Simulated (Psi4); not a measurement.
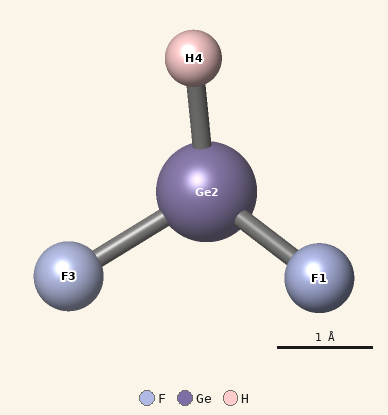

*The input geometry (ball-and-stick view, seen at a tilt; atoms are numbered from 1 in the order of the input). Sticks mark near contacts.*

Bond lengths as drawn: F–Ge 1.71 Å and Ge–H 1.52 Å.

# Single-point calculation, with input and output: GeHF2

GeHF2, multiplicity 2, computed with CAM-B3LYP/def2-SVP, UKS (Psi4 1.11).

## The input (job.dat)
```
memory 1.6 GB

molecule {
  0 2
  F     -0.249800    -0.734100     1.483000
  Ge     0.095600    -0.008700    -0.023300
  F     -0.673100     1.515700    -0.011300
  H      1.585200     0.097300    -0.285700
  symmetry c1
}

set {
  basis     def2-SVP
  reference uks
}

result = energy('cam-b3lyp')
```

Launched with:
```bash
psi4 -i job.dat -o job.out -n 1
```

## The program's output
```
Psi4 1.11 release

   => Loading Basis Set <=

    Name: DEF2-SVP
    Role: ORBITAL
    Keyword: BASIS

         ---------------------------------------------------------
                                   SCF
                              UKS Reference
                        1 Threads,   1525 MiB Core
         ---------------------------------------------------------

  ==> Geometry <==

    Molecular point group: c1
    Full point group: C1

    Geometry (in Angstrom), charge = 0, multiplicity = 2:

       Center              X                  Y                   Z               Mass
    ------------   -----------------  -----------------  -----------------  -----------------
         F           -0.171260315290    -0.860768112035     1.253206199242    18.998403162730
         GE           0.174139684710    -0.135368112035    -0.253093800758    73.921177761000
         F           -0.594560315290     1.389031887965    -0.241093800758    18.998403162730
         H            1.663739684710    -0.029368112035    -0.515493800758     1.007825032230

  Running in c1 symmetry.

  Rotational constants: A =      0.57451  B =      0.23325  C =      0.17018 [cm^-1]
  Rotational constants: A =  17223.51112  B =   6992.61398  C =   5101.86029 [MHz]
  Nuclear repulsion =  208.938331339870814

  Charge       = 0
  Multiplicity = 2
  Electrons    = 51
  Nalpha       = 26
  Nbeta        = 25

  ==> Algorithm <==

  SCF Algorithm Type is DF.
  DIIS enabled.
  MOM disabled.
  Fractional occupation disabled.
  Guess Type is SAD.
  Energy threshold   = 1.00e-06
  Density threshold  = 1.00e-06
  Integral threshold = 1.00e-12

  ==> Primary Basis <==

  Basis Set: DEF2-SVP
    Blend: DEF2-SVP
    Number of shells: 27
    Number of basis functions: 65
    Number of Cartesian functions: 70
    Spherical Harmonics?: true
    Max angular momentum: 2

  ==> DFT Potential <==

   => LibXC <=

    Version 7.1.2

   => Composite Functional: CAM-B3LYP <=

    CAM-B3LYP Hyb-GGA Exchange-Correlation Functional

    Deriv               =              1
    GGA                 =           TRUE
    Meta                =          FALSE

    Exchange Hybrid     =           TRUE
    MP2 Hybrid          =          FALSE

   => Exchange Functionals <=

    0.3500         Becke 88 [omega = 0.3300]
    0.4600   Short-range recipe for B88 functional - erf [omega = 0.3300]

   => Exact (HF) Exchange <=

    0.4600            HF,LR [omega = 0.3300]
    0.1900               HF

   => Correlation Functionals <=

    0.1900   Vosko, Wilk & Nusair (VWN5)
    0.8100   Lee, Yang & Parr

   => LibXC Density Thresholds  <==

    XC_HYB_GGA_XC_CAM_B3LYP:  1.00E-14

   => Molecular Quadrature <=

    Radial Scheme          =       TREUTLER
    Pruning Scheme         =           NONE
    Nuclear Scheme         =       TREUTLER

    Blocking Scheme        =         OCTREE
    BS radius alpha        =              1
    Pruning alpha          =              1
    Radial Points          =             75
    Spherical Points       =            302
    Total Points           =          87189
    Total Blocks           =            705
    Max Points             =            256
    Max Functions          =             64
    Weights Tolerance      =       1.00E-15

   => Loading Basis Set <=

    Name: (DEF2-SVP AUX)
    Role: JKFIT
    Keyword: DF_BASIS_SCF

  ==> Integral Setup <==

  DFHelper Memory: AOs need 0.043 GiB; user supplied 0.993 GiB.
  SCF_SUBTYPE=INCORE selected. In-core MEM_DF algorithm will be used.
  Using in-core AOs.

  ==> MemDFJK: Density-Fitted J/K Matrices <==

    J tasked:                   Yes
    K tasked:                   Yes
    wK tasked:                  Yes
    Omega:                3.300E-01
    Memory [MiB]:              1016
    Algorithm:                 Core
    Schwarz Cutoff:           1E-12
    Mask sparsity (%):       1.1834
    Fitting Condition:        1E-10

   => Auxiliary Basis Set <=

  Basis Set: (DEF2-SVP AUX)
    Blend: DEF2-UNIVERSAL-JKFIT
    Number of shells: 116
    Number of basis functions: 438
    Number of Cartesian functions: 577
    Spherical Harmonics?: true
    Max angular momentum: 5

  Cached 100.0% of DFT collocation blocks in 0.125 [GiB].

  Minimum eigenvalue in the overlap matrix is 3.4624128094E-02.
  Reciprocal condition number of the overlap matrix is 1.0295084621E-02.
    Using symmetric orthogonalization.

  ==> Pre-Iterations <==

  SCF Guess: Superposition of Atomic Densities via on-the-fly atomic UHF (no occupation information).

   -------------------------
    Irrep   Nso     Nmo
   -------------------------
     A         65      65
   -------------------------
    Total      65      65
   -------------------------

  ==> Iterations <==

                           Total Energy        Delta E     RMS |[F,P]|

   @DF-UKS iter SAD: -2273.28877142814690   -2.27329e+03   0.00000e+00
   @DF-UKS iter   1: -2275.84446816301715   -2.55570e+00   3.51708e-02 DIIS/ADIIS
   @DF-UKS iter   2: -2275.40415185107940    4.40316e-01   4.92560e-02 DIIS/ADIIS
   @DF-UKS iter   3: -2276.95881457462019   -1.55466e+00   1.70406e-03 DIIS/ADIIS
   @DF-UKS iter   4: -2276.95962130667749   -8.06732e-04   1.49415e-03 DIIS/ADIIS
   @DF-UKS iter   5: -2276.96259544409168   -2.97414e-03   8.81885e-05 DIIS
   @DF-UKS iter   6: -2276.96263536838433   -3.99243e-05   2.18742e-05 DIIS
   @DF-UKS iter   7: -2276.96263888556587   -3.51718e-06   6.69746e-06 DIIS
   @DF-UKS iter   8: -2276.96263923183733   -3.46271e-07   1.70857e-06 DIIS
   @DF-UKS iter   9: -2276.96263925939593   -2.75586e-08   6.04300e-07 DIIS
  Energy and wave function converged.

  ==> Post-Iterations <==

   Electrons on quadrature grid:
      Nalpha   =   25.9999971290 ; deviation = -2.871e-06
      Nbeta    =   25.0000014452 ; deviation = 1.445e-06
      Ntotal   =   50.9999985742 ; deviation = -1.426e-06

   @Spin Contamination Metric:   2.693733150E-03
   @S^2 Expected:                7.500000000E-01
   @S^2 Observed:                7.526937331E-01
   @S   Expected:                5.000000000E-01
   @S   Observed:                5.000000000E-01

    Orbital Energies [Eh]
    ---------------------

    Alpha Occupied:

       1A   -398.829367     2A    -49.887756     3A    -44.424796
       4A    -44.423481     5A    -44.422935     6A    -24.751583
       7A    -24.751536     8A     -6.354079     9A     -4.530926
      10A     -4.529695    11A     -4.526641    12A     -1.371553
      13A     -1.362477    14A     -1.351932    15A     -1.351076
      16A     -1.349881    17A     -1.230529    18A     -1.203917
      19A     -0.658524    20A     -0.542041    21A     -0.536459
      22A     -0.515174    23A     -0.488328    24A     -0.475854
      25A     -0.468741    26A     -0.298754

    Alpha Virtual:

      27A      0.054590    28A      0.059205    29A      0.121371
      30A      0.187450    31A      0.327481    32A      0.386768
      33A      0.399727    34A      0.460240    35A      0.467916
      36A      0.491643    37A      0.528395    38A      0.719359
      39A      0.855166    40A      1.247160    41A      1.269277
      42A      1.282678    43A      1.325188    44A      1.340637
      45A      1.376650    46A      1.603874    47A      1.613562
      48A      1.735597    49A      1.814849    50A      1.896153
      51A      2.308904    52A      2.331159    53A      2.408337
      54A      2.430536    55A      2.621870    56A      3.123960
      57A      3.141179    58A      3.145686    59A      3.158786
      60A      3.169597    61A      3.211079    62A      3.215851
      63A      3.298778    64A      3.508858    65A      3.654825

    Beta Occupied:

       1A   -398.827993     2A    -49.886863     3A    -44.423013
       4A    -44.422892     5A    -44.422189     6A    -24.748622
       7A    -24.748578     8A     -6.351585     9A     -4.528592
      10A     -4.526521    11A     -4.525038    12A     -1.369323
      13A     -1.359215    14A     -1.348124    15A     -1.347683
      16A     -1.347535    17A     -1.223850    18A     -1.197733
      19A     -0.639814    20A     -0.532375    21A     -0.524896
      22A     -0.501578    23A     -0.476846    24A     -0.473405
      25A     -0.454027

    Beta Virtual:

      26A     -0.082595    27A      0.065951    28A      0.066953
      29A      0.142935    30A      0.195037    31A      0.343931
      32A      0.393272    33A      0.405755    34A      0.484795
      35A      0.484821    36A      0.510712    37A      0.554139
      38A      0.727429    39A      0.877082    40A      1.250043
      41A      1.278081    42A      1.285682    43A      1.327397
      44A      1.348324    45A      1.381653    46A      1.623419
      47A      1.637153    48A      1.743866    49A      1.819221
      50A      1.914956    51A      2.315495    52A      2.343990
      53A      2.417389    54A      2.438411    55A      2.634235
      56A      3.127555    57A      3.145049    58A      3.151320
      59A      3.162812    60A      3.173116    61A      3.217037
      62A      3.222745    63A      3.303204    64A      3.514539
      65A      3.660148

    Final Occupation by Irrep:
              A
    DOCC [    25 ]
    SOCC [     1 ]
    NA   [    26 ]
    NB   [    25 ]

  @DF-UKS Final Energy: -2276.96263925939593

   => Energetics <=

    Nuclear Repulsion Energy =            208.9383313398708140
    One-Electron Energy =               -3589.3532886607345063
    Two-Electron Energy =                1181.1569607786125289
    DFT Exchange-Correlation Energy =     -77.7046427171447505
    Empirical Dispersion Energy =           0.0000000000000000
    VV10 Nonlocal Energy =                  0.0000000000000000
    Total Energy =                      -2276.9626392593959281

  UHF NO Occupations:
  HONO-2 :   24  A 1.9997902
  HONO-1 :   25  A 1.9990286
  HONO-0 :   26  A 1.0000000
  LUNO+0 :   27  A 0.0009714
  LUNO+1 :   28  A 0.0002098
  LUNO+2 :   29  A 0.0001214
  LUNO+3 :   30  A 0.0000192

Computation Completed

Properties will be evaluated at   0.000000,   0.000000,   0.000000 [a0]

Properties computed using the SCF density matrix

 Multipole Moments:

 ------------------------------------------------------------------------------------
     Multipole            Electronic (a.u.)      Nuclear  (a.u.)        Total (a.u.)
 ------------------------------------------------------------------------------------

 L = 1.  Multiply by 2.5417464519 to convert [e a0] to [Debye]
 Dipole X            :         -0.0696469            0.6497330            0.5800862
 Dipole Y            :         -1.0059431            0.7430900           -0.2628531
 Dipole Z            :         -1.4941490            0.9345001           -0.5596489
 Magnitude           :                                                    0.8478199

 ------------------------------------------------------------------------------------

	total time  =          6 seconds =       0.10 minutes

    Psi4 run time: 0:00:05.75
```

## Key numbers

| quantity | value |
| --- | --- |
| outcome | converged |
| total energy | −2276.962639 hartree |
| basis functions | 65 |
| ⟨S²⟩ | 0.753 |
| dipole moment | 2.15 D |
| hardware | 1 thread of Intel Xeon @ 2.50GHz (Skylake/Cascade Lake), 160 GiB of memory available, shared host |
| wall time | 7.2 s |
| peak memory | 0.38 GiB |
